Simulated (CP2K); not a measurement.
**C2H8AsN (SMILES CN[AsH]C) at PM6**

Aim: the energy change on altering one bond length of C2H8AsN at PM6, from 2 runs. 

The results are computed with CP2K 2026.2.

1 further run of the same task is left out (set aside as unsound or not needed).

## 1. Starting point

C2H8AsN has 12 atoms, charge 0, and is taken as a singlet. As SMILES, `CN[AsH]C`. Geometry: a rough force-field guess. This is one conformer, not always the lowest.

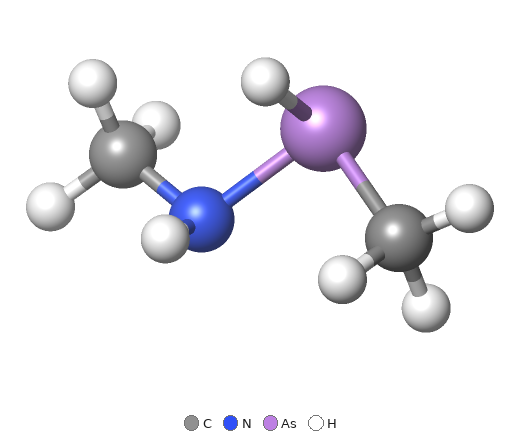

The structure, seen from a chosen angle (carbon grey, nitrogen blue, arsenic purple, hydrogen white).

## 2. The energy at PM6

qs.inp

```
&GLOBAL
  PROJECT_NAME qs
  RUN_TYPE ENERGY
  PRINT_LEVEL MEDIUM
&END
&FORCE_EVAL
  METHOD Quickstep
  &DFT
    ! Quickstep
    &QS
      METHOD PM6
      EPS_DEFAULT 1.0E-10
      &SE
        &COULOMB
          CUTOFF [angstrom] 50
          RC_RANGE [angstrom] 0
        &END
        &EXCHANGE
          CUTOFF [angstrom] 50
          RC_RANGE [angstrom] 0
        &END
      &END
    &END
    &POISSON
      PERIODIC NONE
      POISSON_SOLVER ANALYTIC
    &END
    &SCF
      SCF_GUESS ATOMIC
      EPS_SCF 1.0E-06
      MAX_SCF 100
      ADDED_MOS 4
      &DIAGONALIZATION
        ALGORITHM STANDARD
      &END
      &MIXING
        METHOD DIRECT_P_MIXING
        ALPHA 0.4
      &END
    &END
    ! extra output
    &PRINT
      &MOMENTS
        PERIODIC F
        REFERENCE COM
        MAX_MOMENT 1
      &END
      &MO ON
        ENERGIES T
        OCCUPATION_NUMBERS T
        NDIGITS 6
        &EACH
          QS_SCF 0
        &END
        ADD_LAST NUMERIC
      &END
      &HIRSHFELD OFF
      &END
    &END
  &END
  ! structure
  &SUBSYS
    ! box in angstrom
    &CELL
      ABC 14.9 17.3 14.3
      PERIODIC NONE
    &END
    &COORD
      C     -0.420100     1.930600     0.233600
      N     -0.590500     0.523000     0.318600
      As     0.525800    -0.258800    -1.005000
      C      0.179000    -2.082900    -0.431300
      H     -1.115600     2.444000     0.969300
      H      0.581800     2.312200     0.393800
      H     -0.776700     2.319600    -0.776600
      H     -0.193700     0.258800     1.255000
      H      1.814700    -0.188400    -0.012100
      H      0.788100    -2.809200    -0.907000
      H     -0.952900    -2.319100    -0.692900
      H      0.237000    -2.184800     0.688500
    &END
    &TOPOLOGY
      &CENTER_COORDINATES
      &END
    &END
  &END
&END
```

The run is started by

```sh
OMP_NUM_THREADS=1 cp2k.psmp -i qs.inp -o qs.out
```

Standard output:

```text
CP2K| version string:                                       CP2K version 2026.2
[...]
 GLOBAL| Method name                                                        CP2K
[...]
 GLOBAL| Run type                                                         ENERGY
[...]
                             - Atoms:                                         12
[...]
                             - Spherical basis functions:                     29
[...]
 Number of electrons:                                                         26
[...]
     1 P_Mix/Diag. 0.40E+00    0.0     0.83476736       -17.2261954853 -1.72E+01
[...]
    16 DIIS/Diag.  0.32E-06    0.0     0.00000077       -24.1596873670 -4.23E-11
  *** SCF run converged in    16 steps ***
  Core-core repulsion energy [eV]:                           1639.83990642340973
  Core Hamiltonian energy [eV]:                             -1049.08773536416993
  Two-electron integral energy [eV]:                        -2496.34139571184778
  Electronic energy [eV]:                                   -2297.25843322009405
  Total energy [eV]:                                         -657.41852679668420
  Atomic reference energy [eV]:                               659.19007179217533
  Heat of formation [kcal/mol]:                                40.85280134164415
[...]
 SE_DIPOLE| Moment [Debye]         -1.99654685      -0.38033101      -0.39008344
 SE_DIPOLE| Derivative [a.u.]       0.00000000       0.00000000       0.00000000
 ENERGY| Total FORCE_EVAL ( QS ) energy [hartree]            -24.159687366957861
[...]
```

Wall time 0.28 s (1 thread of Arm Neoverse V1, shared host).

## 3. The distorted shape at the same level

job.inp

```
&FORCE_EVAL
   METHOD QUICKSTEP
   &DFT
      CHARGE 0
      MULTIPLICITY 1
      &QS
         METHOD PM6
         EPS_DEFAULT 1.0E-10
         &SE
            &COULOMB
               CUTOFF [angstrom] 50
               RC_RANGE [angstrom] 0
            &END COULOMB
            &EXCHANGE
               CUTOFF [angstrom] 50
               RC_RANGE [angstrom] 0
            &END EXCHANGE
         &END SE
      &END QS
      &POISSON
         PERIODIC NONE
         POISSON_SOLVER ANALYTIC
      &END POISSON
      &SCF
         SCF_GUESS ATOMIC
         EPS_SCF 1.0E-06
         MAX_SCF 100
         ADDED_MOS 4
         &DIAGONALIZATION
            ALGORITHM STANDARD
         &END DIAGONALIZATION
         &MIXING
            METHOD DIRECT_P_MIXING
            ALPHA 0.4
         &END MIXING
      &END SCF
      &PRINT
         &MOMENTS
            PERIODIC F
            REFERENCE COM
            MAX_MOMENT 1
         &END MOMENTS
         &MO ON
            ENERGIES T
            OCCUPATION_NUMBERS T
            NDIGITS 6
            &EACH
               QS_SCF 0
            &END EACH
            ADD_LAST NUMERIC
         &END MO
         &HIRSHFELD OFF
         &END HIRSHFELD
      &END PRINT
   &END DFT
   &SUBSYS
      &CELL
         ABC [angstrom] 15 18.3 14.3
         PERIODIC NONE
      &END CELL
      &COORD
         C     -0.212023     3.025046    -0.110616
         N     -0.382423     1.617446    -0.025616
         As     0.733877     0.835646    -1.349216
         C      0.179000    -2.082900    -0.431300
         H     -0.907523     3.538446     0.625084
         H      0.789877     3.406646     0.049584
         H     -0.568623     3.414046    -1.120816
         H      0.014377     1.353246     0.910784
         H      2.022777     0.906046    -0.356316
         H      0.788100    -2.809200    -0.907000
         H     -0.952900    -2.319100    -0.692900
         H      0.237000    -2.184800     0.688500
      &END COORD
      &TOPOLOGY
         &CENTER_COORDINATES
         &END CENTER_COORDINATES
      &END TOPOLOGY
   &END SUBSYS
&END FORCE_EVAL

&GLOBAL
   PROJECT_NAME job
   RUN_TYPE ENERGY
   PRINT_LEVEL MEDIUM
&END GLOBAL
```

The run is started by

```sh
OMP_NUM_THREADS=1 cp2k.psmp -i job.inp -o job.out
```

Standard output:

```text
CP2K| version string:                                       CP2K version 2026.2
[...]
 GLOBAL| Method name                                                        CP2K
[...]
 GLOBAL| Run type                                                         ENERGY
[...]
                             - Atoms:                                         12
[...]
                             - Spherical basis functions:                     29
[...]
 Number of electrons:                                                         26
[...]
     1 P_Mix/Diag. 0.40E+00    0.0     0.92178010       -17.3726527026 -1.74E+01
[...]
    19 DIIS/Diag.  0.20E-06    0.0     0.00000060       -24.0187687083 -5.88E-12
  *** SCF run converged in    19 steps ***
  Core-core repulsion energy [eV]:                           1508.27954443556268
  Core Hamiltonian energy [eV]:                             -1039.09411118842490
  Two-electron integral energy [eV]:                        -2245.53873665868878
  Electronic energy [eV]:                                   -2161.86347951776952
  Total energy [eV]:                                         -653.58393508220684
  Atomic reference energy [eV]:                               659.19007179217533
  Heat of formation [kcal/mol]:                               129.28059399527157
[...]
 SE_DIPOLE| Moment [Debye]         -2.20638908      -1.53099655      -0.39457862
 SE_DIPOLE| Derivative [a.u.]       0.00000000       0.00000000       0.00000000
 ENERGY| Total FORCE_EVAL ( QS ) energy [hartree]            -24.018768708256367
[...]
```

It took 0.28 s on 1 thread of Arm Neoverse V1, shared host.

## 4. Summary of results

At PM6:

| quantity | value |
| --- | --- |
| first shape: total energy | -24.15969 Eh |
| first shape: dipole moment | 2.07 D |
| first shape: HOMO energy | -8.61 eV |
| first shape: LUMO energy | 1.65 eV |
| first shape: HOMO–LUMO gap | 10.26 eV |
| first shape: heat of formation | 40.9 kcal/mol |
| distorted shape: total energy | -24.01877 Eh |
| distorted shape: dipole moment | 2.71 D |
| distorted shape: HOMO energy | -7.71 eV |
| distorted shape: LUMO energy | -1.21 eV |
| distorted shape: HOMO–LUMO gap | 6.50 eV |
| distorted shape: heat of formation | 129.3 kcal/mol |
| energy change with the As3–C4 bond stretched from 1.943 to 3.109 Å | 3.835 eV |

In words: One bond (distorted shape) is far stretched, which a spin-restricted single reference describes badly. With the As3–C4 bond stretched from 1.943 to 3.109 Å the energy rises by 3.83 eV (370 kJ/mol). The first shape isn't relaxed at this level, so the change isn't measured from a minimum. A restricted reference can't describe the breaking bond well at this length.
